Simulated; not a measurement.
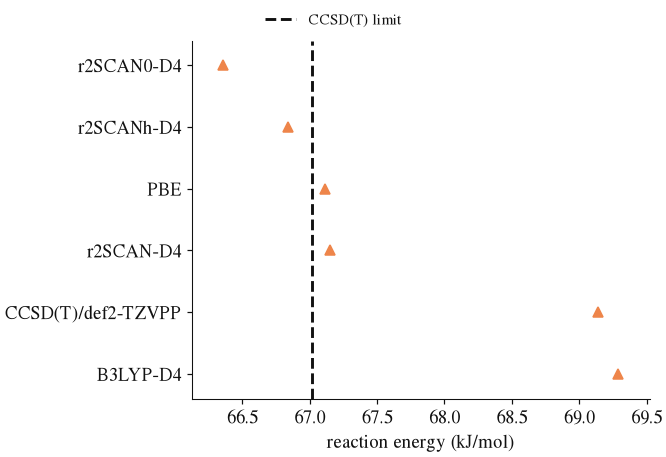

Electronic reaction energy of CH₈BNSi (CNB[SiH3]) + HCl (Cl) → BSiH₄Cl ([SiH3]BCl) + CH₅N (CN) (SMILES in brackets) at several levels (functionals in def2-TZVPP unless a basis is named), isolated molecules at PBE0-D4 triple-zeta geometries, minima by their frequencies, no zero-point or thermal terms. The line is frozen-core CCSD(T) at the basis limit (MP2 extrapolated from triple and quadruple zeta, plus CCSD(T) less MP2 in a smaller set). No dispersion term is added to PBE. The distance of CCSD(T)/def2-TZVPP to the limit includes basis error.

Q: Which level comes closest to the line (CCSD(T) limit), and which misses most?

A: Closest PBE (67.1 kJ/mol) and r2SCAN-D4 (67.2 kJ/mol), against 67.0 kJ/mol; farthest B3LYP-D4 (69.3 kJ/mol).

Q: What range do the values span, the line included?

A: From 66.4 kJ/mol (r2SCAN0-D4) to 69.3 kJ/mol (B3LYP-D4).

Known limits of this run: one conformer of each flexible molecule.
